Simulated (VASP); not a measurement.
Consider YCu.

```
Y Cu
1.0
     2.82044   -2.82044    0.00000
     2.93556    2.93556    0.00000
     0.00000    0.00000    5.75600
Y Cu
2 2
Direct
  0.50000 0.50000 0.00000
  0.00000 0.00000 0.50000
  0.00000 0.00000 0.00000
  0.50000 0.50000 0.50000
```

Space group Immm; a generated structure, not necessarily the stable one; changed on purpose from its base cell (strain = 0.04).

Level of theory: VASP, VASP Kohn-Sham DFT of a periodic cell, PBE, VASP PAW PBE potentials, recommended.

**What will maps of the valence pseudo-density and electron localisation function show?**

Y–Cu (2.88 Å): ρ at the midpoint is about 0.18 e/Å³; the ELF is about 0.20 at the midpoint; no shared electron pair shows on this line.

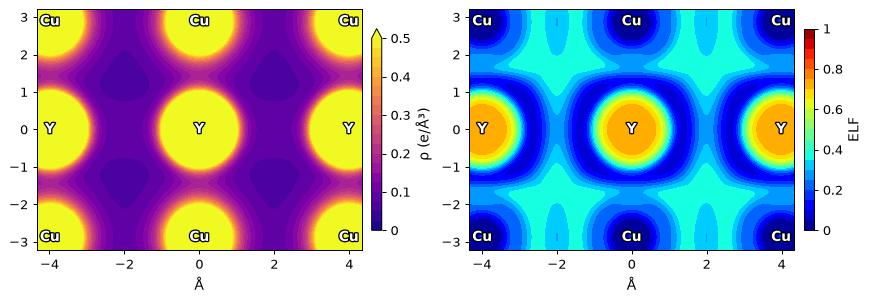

Computed valence pseudo-density and electron localisation function on the (010) plane of the conventional cell, in this order. 

Timing: the PBE single point behind this (2 atoms in its input) took 76 s of wall time on one MPI rank of Intel Xeon Platinum 8488C (Sapphire Rapids). Command: `mpirun -np 1 vasp_std > vasp.out`. The host was shared, so the time is rough.
